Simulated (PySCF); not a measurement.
# C7H6N2 (SMILES C#Cc1cnncc1C): what the fields show

Input file:

```
{"job": {"kind": "nmr", "xc": "PBE0", "basis": "pcSseg-1"}, "charge": 0, "multiplicity": 1}
C     -1.597533     2.461076     0.124408
C     -0.742132     1.626746     0.004069
C      0.276103     0.659215    -0.142661
C      1.578400     1.037283    -0.506931
N      2.558966     0.175119    -0.655078
N      2.352243    -1.094504    -0.464335
C      1.157050    -1.531450    -0.120435
C      0.047581    -0.704385     0.063008
C     -1.292032    -1.230027     0.454083
H     -2.340112     3.195080     0.227713
H      1.826848     2.074599    -0.683137
H      1.079772    -2.601849     0.016429
H     -1.266222    -2.311095     0.566273
H     -1.610041    -0.781088     1.394911
H     -2.033305    -0.966728    -0.300228
```

Run with:

```sh
OMP_NUM_THREADS=1 python probes_run.py task.json out
```

Geometry: GFN2-xTB.

Computed with PBE0/pcSseg-1, SCF density, gas phase, non-relativistic (PySCF 2.14.0).

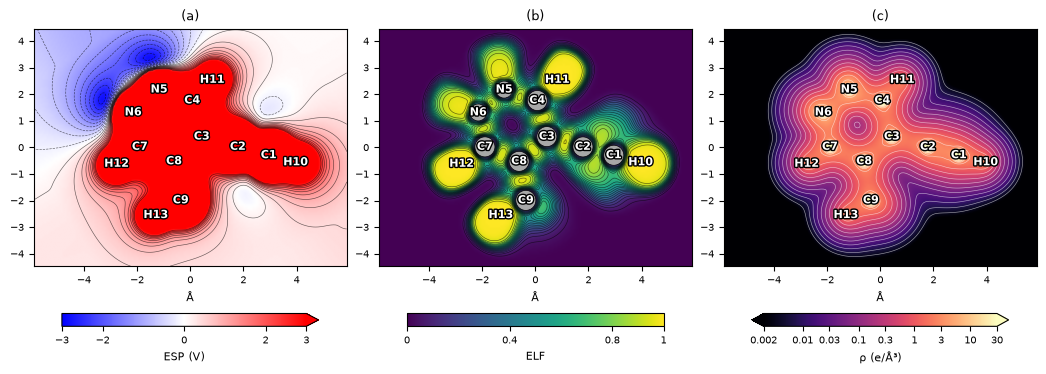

Figure 1. (a) molecular electrostatic potential; (b) electron localisation function; (c) total electron density on the plane of atoms C3, C8 and C7. Grey discs cover the atomic cores in the ELF map.

### Interpret the plot.

The section cuts through C, N and H sites.
C–C (1.20 Å): ρ is about 2.7 e/Å³ halfway; the ELF peaks at about 0.85 between the atoms: a short, multiple covalent bond.
N–N (1.30 Å): ρ at the midpoint is about 2.8 e/Å³; the ELF peaks at about 0.90 between the atoms (a covalent bond).
C–N (1.31 Å): ρ at the midpoint is about 2.6 e/Å³; the ELF peaks at about 0.90 between the atoms (a covalent bond).
C–H (1.05 Å): the density is about 2.1 e/Å³ at the midpoint; the ELF climbs to about 1 towards the hydrogen, as it does in any bond to H: an ordinary covalent bond to hydrogen.
The ELF also peaks beside N6 and N5, away from the bonds: lone-pair regions.
In this plane, outside the dense part of the molecule, the potential is most negative (−2.8 V) near N5.

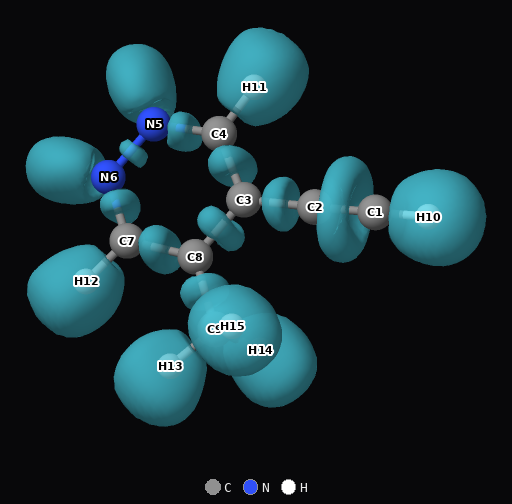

Figure 2. Isosurface of the electron localisation function at 0.8 (cyan), seen at a tilt. Core shells and regions of very low density are left out.

### What do the ELF domains correspond to?

At this value the surface marks out six regions between bonded C–C atoms (shared pairs), two regions between bonded C–N atoms (shared pairs), one region between bonded N–N atoms (shared pairs), six regions around hydrogen nuclei and two lobes on N, pointing away from the bonds (lone pairs).

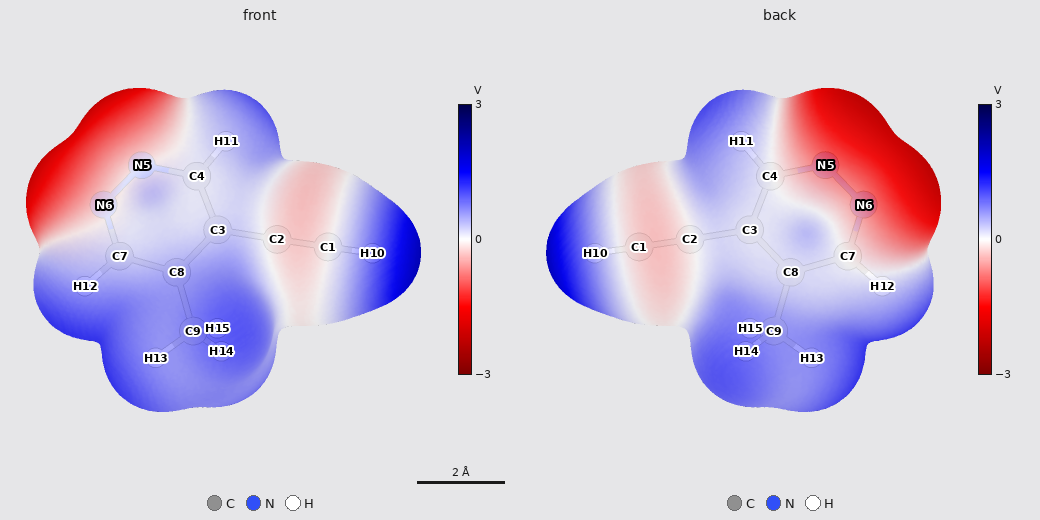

Figure 3. The molecular electrostatic potential painted on the density surface at 0.002 e/bohr³, seen from the front and from behind; red is negative and blue positive.

### Where is the surface potential most negative and most positive?

The most negative region (about −2.1 V) lies over N5 and N6, the most positive (about +1.9 V) over H10.

### What dipole moment does the calculation give?

Its dipole moment is 4.72 D.

The PBE0/pcSseg-1 NMR shielding run behind this (15 atoms in its input) took 55 s on one thread of Arm Neoverse N1, with a peak memory of 0.83 GiB. The host was shared with other jobs, which can slow a run.
